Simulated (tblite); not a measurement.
## C$_{5}$H$_{5}$NO$_{2}$Si: geometry relaxation (part 1 of 2)

- system: C$_{5}$H$_{5}$NO$_{2}$Si
- method: GFN2-xTB geometry optimisation, gas phase (tblite 0.8.0)

It belongs to a series of runs on one base structure; here: constitutional isomer.

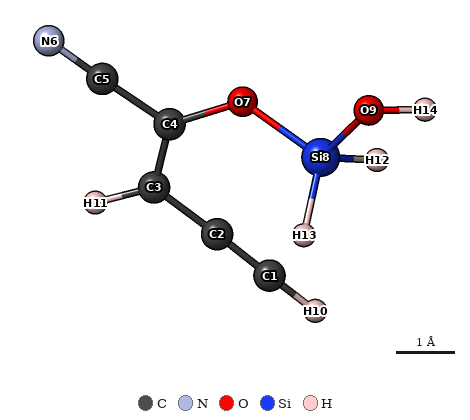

The structure as given in the input (ball-and-stick view, seen at a tilt; atoms are numbered from 1 in the order of the input). Bond lengths as drawn: C–C 1.21 to 1.46 Å, C–H 1.05 to 1.08 Å, C–N 1.18 Å, C–O 1.37 Å, H–O 0.99 Å, H–Si 1.46 to 1.48 Å and O–Si 1.71 to 1.72 Å.

Input file
```
{"job": {"kind": "relax", "xc": "GFN2-xTB", "basis": "xTB"}, "charge": 0, "multiplicity": 1}
C      2.463000    -0.550800     0.353900
C      1.378800    -1.096600     0.334700
C      0.122600    -1.769800     0.332300
C     -0.983000    -1.061300     0.059100
C     -2.237100    -1.811300     0.076300
N     -3.255100    -2.408300     0.056700
O     -0.993400     0.284900    -0.201100
Si    -0.020200     1.522700     0.460100
O     -1.013400     2.913500     0.636900
H      3.395300    -0.069500     0.365000
H      0.075400    -2.830900     0.530800
H      1.029100     1.926300    -0.507300
H      0.563800     1.253200     1.767100
H     -0.526500     3.697700     0.273400
```

The first line tells a small driver script what to run in tblite; the rest is the geometry in Å.

Launch command:
```bash
OMP_NUM_THREADS=1 python <driver script> task.json out
```

Output
```
step      E/eV     max force
  0    -707.09857    4.045
  1    -707.02238   10.883
  2    -707.38670    1.228
  3    -707.43336    1.794
  4    -707.47990    1.533
  5    -707.54224    0.526
  6    -707.56687    0.490
  7    -707.59100    0.479
  8    -707.62299    0.441
  9    -707.63866    0.347
 10    -707.64966    0.297
 11    -707.65903    0.252
 12    -707.66877    0.285
 13    -707.67681    0.207
 14    -707.68252    0.222
 15    -707.68741    0.203
 16    -707.69395    0.251
 17    -707.70185    0.259
 18    -707.70908    0.211
 19    -707.71532    0.218
 20    -707.72223    0.221
 21    -707.72932    0.252
 22    -707.73518    0.208
 23    -707.73871    0.123
 24    -707.74084    0.126
 25    -707.74252    0.135
 26    -707.74426    0.134
 27    -707.74598    0.102
 28    -707.74837    0.112
 29    -707.74950    0.121
 30    -707.75096    0.108
 31    -707.75188    0.093
 32    -707.75285    0.076
 33    -707.75372    0.078
 34    -707.75456    0.064
 35    -707.75525    0.061
 36    -707.75585    0.060
 37    -707.75642    0.067
 38    -707.75698    0.072
 39    -707.75749    0.058
 40    -707.75791    0.054
 41    -707.75819    0.045
 42    -707.75836    0.032
 43    -707.75849    0.036
 44    -707.75865    0.041
 45    -707.75891    0.053
 46    -707.75923    0.048
 47    -707.75947    0.035
 48    -707.75961    0.029
 49    -707.75971    0.033
 50    -707.75984    0.035
 51    -707.76000    0.036
 52    -707.76012    0.023
 53    -707.76019    0.018
 54    -707.76024    0.023
 55    -707.76031    0.025
 56    -707.76039    0.027
 57    -707.76048    0.025
 58    -707.76057    0.030
 59    -707.76067    0.027
 60    -707.76078    0.030
 61    -707.76091    0.027
 62    -707.76100    0.026
 63    -707.76106    0.021
 64    -707.76112    0.021
 65    -707.76118    0.024
 66    -707.76125    0.022
 67    -707.76129    0.023
 68    -707.76133    0.018
 69    -707.76137    0.020
 70    -707.76142    0.025
 71    -707.76147    0.019
 72    -707.76150    0.015
 73    -707.76153    0.016
 74    -707.76160    0.023
 75    -707.76172    0.038
 76    -707.76188    0.040
 77    -707.76200    0.025
 78    -707.76207    0.025
 79    -707.76212    0.024
 80    -707.76222    0.034
 81    -707.76241    0.050
 82    -707.76262    0.046
 83    -707.76278    0.039
 84    -707.76285    0.026
 85    -707.76288    0.017
 86    -707.76291    0.013
 87    -707.76293    0.005
```

Trajectory as extended XYZ (Å, eV, eV/Å), 16 of the 88 frames kept, from step=0 to step=87
```
14
Properties=species:S:1:pos:R:3:forces:R:3 step=0 energy=-707.09857
C     2.4630   -0.5508    0.3539   -1.0370  -0.6790  -0.0570
C     1.3788   -1.0966    0.3347    0.6810  -0.2790   0.1400
C     0.1226   -1.7698    0.3323    1.0790   0.5270  -0.0470
C    -0.9830   -1.0613    0.0591   -1.1630   0.3710   0.0040
C    -2.2371   -1.8113    0.0763   -2.4700  -0.7500  -0.3560
N    -3.2551   -2.4083    0.0567    3.5360   1.9600   0.1340
O    -0.9934    0.2849   -0.2011    0.4900   0.0920   1.0210
Si   -0.0202    1.5227    0.4601   -1.4640   0.8850  -0.5710
O    -1.0134    2.9135    0.6369    2.0130  -0.6590  -0.9660
H     3.3953   -0.0695    0.3650   -0.0250  -0.0190  -0.0160
H     0.0754   -2.8309    0.5308    0.1020   0.1070  -0.0270
H     1.0291    1.9263   -0.5073   -0.3900  -0.3270   0.1080
H     0.5638    1.2532    1.7671   -0.3070  -0.1420  -0.0150
H    -0.5265    3.6977    0.2734   -1.0450  -1.0860   0.6490
14
Properties=species:S:1:pos:R:3:forces:R:3 step=6 energy=-707.56687
C     2.4562   -0.5781    0.3480    0.0770  -0.0840  -0.0150
C     1.3970   -1.1479    0.3482    0.2550   0.0710   0.0270
C     0.1349   -1.7420    0.3221    0.0030  -0.0920   0.0490
C    -0.9804   -1.0189    0.0839    0.0530   0.0330   0.0590
C    -2.2200   -1.7202    0.0474    0.2310   0.1570   0.0740
N    -3.1670   -2.3649    0.0626   -0.1100   0.0230  -0.0600
O    -0.9937    0.3072   -0.1036   -0.3150   0.2030   0.0100
Si   -0.0427    1.5151    0.4338    0.0640   0.3560   0.0940
O    -0.9572    2.8447    0.5842   -0.3360  -0.2630  -0.0630
H     3.3796   -0.0834    0.3631    0.0780  -0.0560  -0.0070
H     0.0867   -2.8003    0.5182   -0.1200  -0.1030  -0.0970
H     0.9880    1.8764   -0.5102    0.2280  -0.1990  -0.3850
H     0.5061    1.2398    1.7394   -0.0180  -0.1670   0.3220
H    -0.5884    3.6720    0.3008   -0.0910   0.1210  -0.0080
14
Properties=species:S:1:pos:R:3:forces:R:3 step=12 energy=-707.66877
C     2.5016   -0.6101    0.3441    0.0970  -0.0080   0.0260
C     1.4364   -1.1686    0.3622   -0.1240  -0.0110  -0.0100
C     0.1459   -1.7220    0.3284    0.2620   0.1110  -0.0230
C    -0.9565   -0.9690    0.1139   -0.0640  -0.1120   0.0920
C    -2.1870   -1.6840    0.0664    0.0000   0.1330  -0.0180
N    -3.1453   -2.3121    0.0400   -0.0530   0.0040  -0.0140
O    -1.0230    0.3577   -0.0322   -0.0440  -0.1430  -0.0200
Si   -0.0144    1.5479    0.4428    0.1620  -0.1380   0.0630
O    -1.0250    2.8041    0.5180    0.0090   0.1010  -0.0960
H     3.4240   -0.1085    0.3590    0.0180  -0.1420  -0.0090
H     0.0461   -2.7898    0.4688   -0.0040   0.0570  -0.0660
H     1.0047    1.7780   -0.5897   -0.1290  -0.0580   0.1850
H     0.4690    1.2054    1.7853    0.0070   0.1800  -0.1730
H    -0.6773    3.6705    0.3309   -0.1390   0.0240   0.0620
14
Properties=species:S:1:pos:R:3:forces:R:3 step=17 energy=-707.70185
C     2.5468   -0.6418    0.3535   -0.0500  -0.0710   0.0070
C     1.4588   -1.1557    0.3633    0.0660  -0.0020  -0.0250
C     0.1729   -1.7019    0.3241   -0.2510  -0.0640  -0.0040
C    -0.9488   -0.9681    0.1534   -0.0340   0.0940  -0.1310
C    -2.1883   -1.6602    0.0788   -0.0280  -0.1840   0.0180
N    -3.1571   -2.2711    0.0192    0.0140   0.0850   0.0030
O    -1.0383    0.3536    0.0051    0.0230   0.0930   0.1080
Si   -0.0165    1.5441    0.4486   -0.1790   0.0850  -0.0760
O    -1.0493    2.7852    0.4463   -0.0910  -0.0110  -0.0110
H     3.4831   -0.1735    0.3546    0.1100  -0.0590   0.0150
H     0.0382   -2.7690    0.4157    0.2140  -0.0860   0.0280
H     0.9930    1.7089   -0.5804    0.1110   0.0520  -0.0450
H     0.4761    1.2581    1.7854    0.0620   0.1010   0.0830
H    -0.7713    3.6909    0.3702    0.0310  -0.0330   0.0300
14
Properties=species:S:1:pos:R:3:forces:R:3 step=23 energy=-707.73871
C     2.5879   -0.7025    0.3663    0.0010  -0.0410  -0.0250
C     1.4706   -1.1493    0.3509    0.0280   0.0640   0.0090
C     0.1787   -1.6906    0.3092    0.0700  -0.0200  -0.0520
C    -0.9531   -0.9679    0.1571    0.0520  -0.0590   0.0950
C    -2.1904   -1.6688    0.0836    0.0070   0.0900  -0.0640
N    -3.1928   -2.2186    0.0042   -0.0040  -0.0570   0.0300
O    -1.0661    0.3596    0.0781    0.0300  -0.0660   0.0230
Si   -0.0459    1.5733    0.4434   -0.0150   0.0000  -0.0050
O    -1.1157    2.7796    0.3626    0.0200   0.0650  -0.0040
H     3.5573   -0.3004    0.3597   -0.0110  -0.0500   0.0330
H     0.1207   -2.7688    0.3723   -0.1070   0.0090  -0.0150
H     1.0036    1.6727   -0.5601   -0.0290   0.0900  -0.0680
H     0.5014    1.3880    1.7822   -0.0460   0.0580   0.0380
H    -0.8570    3.6932    0.4284    0.0030  -0.0840   0.0050
14
Properties=species:S:1:pos:R:3:forces:R:3 step=29 energy=-707.74950
C     2.6158   -0.7438    0.3623    0.0250   0.0000   0.0110
C     1.4802   -1.1420    0.3486   -0.0290  -0.1170  -0.0120
C     0.1899   -1.6926    0.2924    0.0670   0.0240   0.0310
C    -0.9456   -0.9712    0.1764    0.0260  -0.0150  -0.0260
C    -2.1879   -1.6605    0.0767    0.0460   0.0250   0.0620
N    -3.1940   -2.2039    0.0038   -0.0190  -0.0510  -0.0190
O    -1.0603    0.3551    0.1307   -0.0360   0.0030  -0.0310
Si   -0.0534    1.5900    0.4398    0.0560  -0.0030   0.0260
O    -1.1422    2.7760    0.3198    0.0120   0.0100   0.0070
H     3.5975   -0.3695    0.3760   -0.0700  -0.0320   0.0140
H     0.1200   -2.7712    0.3414   -0.0020   0.0220  -0.0420
H     0.9865    1.6863   -0.5788   -0.0590   0.0430   0.0040
H     0.4858    1.4652    1.7912   -0.0080   0.0370  -0.0190
H    -0.8930    3.6818    0.4578   -0.0090   0.0540  -0.0070
14
Properties=species:S:1:pos:R:3:forces:R:3 step=35 energy=-707.75525
C     2.6246   -0.7713    0.3664    0.0090  -0.0070   0.0200
C     1.4919   -1.1752    0.3442   -0.0260   0.0190  -0.0020
C     0.1944   -1.6985    0.2878   -0.0170  -0.0290  -0.0270
C    -0.9379   -0.9705    0.1829   -0.0030   0.0240   0.0060
C    -2.1803   -1.6615    0.0914    0.0190  -0.0040  -0.0250
N    -3.1809   -2.2133    0.0023    0.0150  -0.0190   0.0220
O    -1.0556    0.3562    0.1427    0.0290   0.0300   0.0230
Si   -0.0581    1.6032    0.4420    0.0110   0.0490  -0.0150
O    -1.1496    2.7868    0.3086   -0.0180   0.0140   0.0290
H     3.6079   -0.4097    0.3927    0.0280   0.0000   0.0050
H     0.1128   -2.7754    0.3099   -0.0220  -0.0570  -0.0010
H     0.9601    1.7189   -0.5962   -0.0120  -0.0210   0.0350
H     0.4799    1.5170    1.7976    0.0040  -0.0170  -0.0560
H    -0.9099    3.6927    0.4655   -0.0160   0.0190  -0.0150
14
Properties=species:S:1:pos:R:3:forces:R:3 step=41 energy=-707.75819
C     2.6291   -0.7935    0.3783   -0.0050  -0.0100  -0.0020
C     1.4950   -1.1930    0.3403    0.0130   0.0000   0.0040
C     0.1948   -1.7090    0.2761   -0.0210   0.0140  -0.0050
C    -0.9303   -0.9661    0.1858   -0.0140   0.0040  -0.0100
C    -2.1710   -1.6594    0.0929   -0.0260  -0.0190  -0.0100
N    -3.1632   -2.2277    0.0103    0.0230   0.0060   0.0130
O    -1.0449    0.3614    0.1594   -0.0020  -0.0070   0.0050
Si   -0.0644    1.6255    0.4393   -0.0170  -0.0120  -0.0070
O    -1.1645    2.8026    0.3139    0.0010  -0.0100   0.0150
H     3.6153   -0.4387    0.4058    0.0100   0.0010   0.0140
H     0.1003   -2.7875    0.2874   -0.0020   0.0370  -0.0070
H     0.9485    1.7310   -0.6006    0.0220   0.0070  -0.0240
H     0.4853    1.5420    1.7858    0.0330  -0.0020   0.0300
H    -0.9306    3.7119    0.4632   -0.0150  -0.0080  -0.0170
14
Properties=species:S:1:pos:R:3:forces:R:3 step=46 energy=-707.75923
C     2.6332   -0.8046    0.3826    0.0010   0.0060   0.0040
C     1.4968   -1.1973    0.3406   -0.0100   0.0250  -0.0030
C     0.1927   -1.7041    0.2695    0.0250   0.0060  -0.0010
C    -0.9322   -0.9613    0.1824    0.0100   0.0040   0.0050
C    -2.1699   -1.6604    0.0898    0.0190   0.0290   0.0170
N    -3.1575   -2.2371    0.0184   -0.0260  -0.0200  -0.0070
O    -1.0456    0.3654    0.1684   -0.0200   0.0210  -0.0120
Si   -0.0625    1.6297    0.4390    0.0370   0.0020   0.0300
O    -1.1701    2.8009    0.3230    0.0060  -0.0160   0.0040
H     3.6202   -0.4503    0.4177   -0.0160  -0.0190   0.0100
H     0.0930   -2.7807    0.2753    0.0050  -0.0240  -0.0120
H     0.9487    1.7353   -0.6075   -0.0350   0.0030   0.0200
H     0.4999    1.5484    1.7849   -0.0010   0.0020  -0.0450
H    -0.9473    3.7157    0.4538    0.0040  -0.0180  -0.0110
```

The GFN2-xTB geometry optimisation behind this (14 atoms in its input) took 0.5 s of wall time on one thread of Arm Neoverse V2, with a peak memory of 0.18 GiB. The host was shared with other jobs.
